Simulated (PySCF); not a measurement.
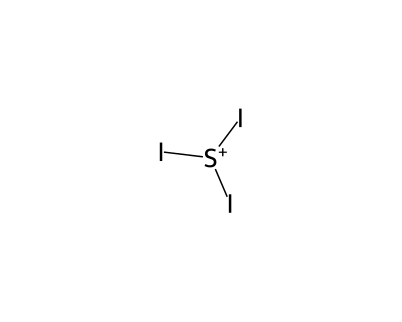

Skeletal drawing of a molecule. Charge +1, singlet.

Transcribe the drawing into SMILES.

I[S+](I)I

Give the formula, hydrogens included.

SI3, charge +1.

An optimisation with PBE0/def2-TZVP with core potentials gave a structure of which point group?

C3v.

The parts below concern this one geometry. Atoms keep their numbers from picture to picture. The computed structure is the end point of a PBE0/def2-TZVP with core potentials optimisation.

## Shape

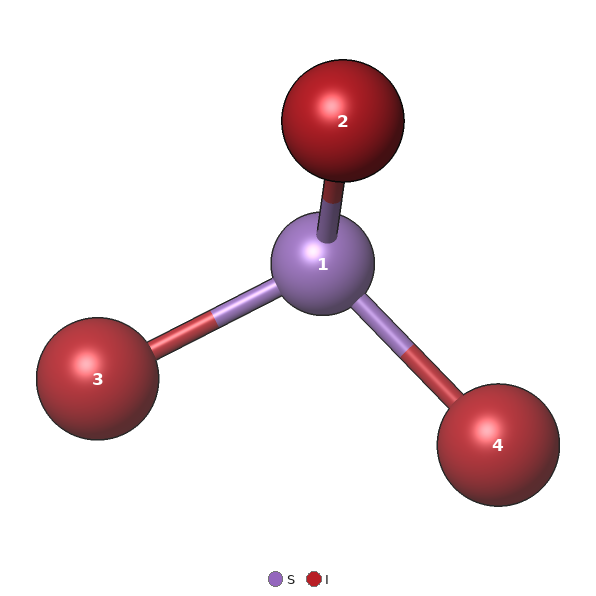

The atoms are numbered.

What is the geometry at S1?

S1 has 3 neighbours (I2 at 2.38, I3 at 2.38, I4 at 2.38 Å); the arrangement is trigonal pyramidal.

## Electronic properties

Properties computed with RKS-based PBE0, S def2-TZVP, I def2-TZVP with ECP28; scalar-relativistic core potentials; density fitting (PySCF 2.14.0).

Estimate the HOMO–LUMO gap.

3.57 eV.

What is the ideal-gas entropy at 298 K (rigid rotor, harmonic)?

372.9 J/(mol K).

Estimate the HOMO energy (Kohn–Sham orbital).

−12.50 eV.

Estimate the mean static polarisability.

115.7 bohr³.

## Charges

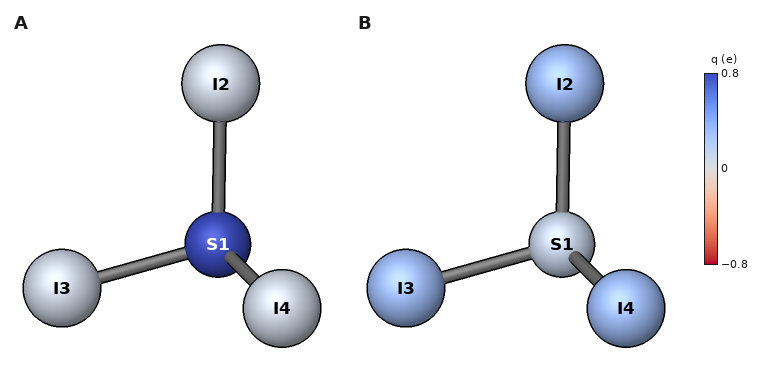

Atomic charges of one calculation by 2 schemes, on one colour scale. Computed with PBE0/def2-TZVP, core potentials on I (PySCF 2.14.0).

The schemes are Mulliken, atomic polar tensor. Which panel shows which?

A atomic polar tensor, B Mulliken.

List the charges (e), one line for each set of equivalent atoms.

```csv
atom,atomic polar tensor,Mulliken
S1,0.80,0.10
"I2, I3, I4",0.07,0.30
```

## Thermal motion

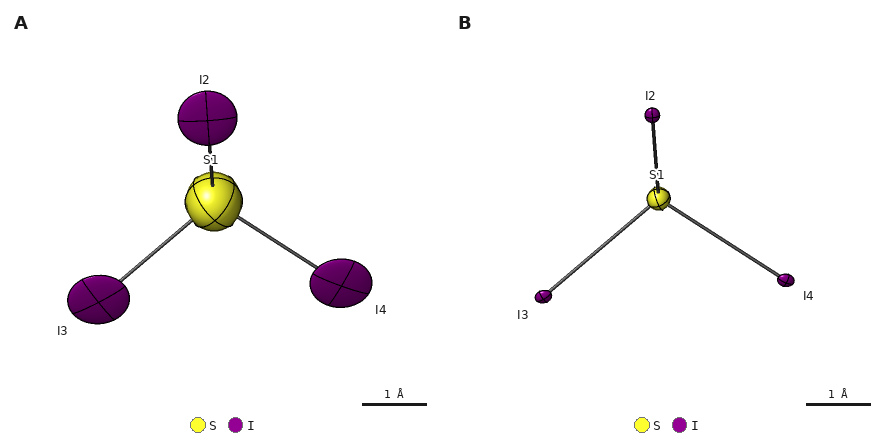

Displacement ellipsoids at the 50 % level, scaled by 3, from the internal vibrations of the free molecule (harmonic, no overall translation or rotation; no half-axis is drawn under 0.075 Å). Vibrations computed with RKS-based PBE0, S def2-TZVP, I def2-TZVP with ECP28; scalar-relativistic core potentials; density fitting (PySCF 2.14.0). One panel is for 0 K (zero-point motion alone), the other for 900 K.

Which panel is for 900 K?

A.

How much does the mean-square displacement of I2 grow, and why?

U_eq goes from 0.00049 to 0.0071 Å², a factor of 14.4. Modes below kT (626 cm⁻¹ at 900 K) grow about in proportion to T, and the lowest lies at 78 cm⁻¹; the mean-square amplitude of a mode is its zero-point value times coth(ħω/2kT), which comes close to 1 only above about 3kT.

Mulliken values depend strongly on the basis set and can even reverse the polarity of a bond.

Time and hardware: the PySCF run behind this (4 atoms in its input) took 2.6 min of wall time on 8 threads (processor not recorded).
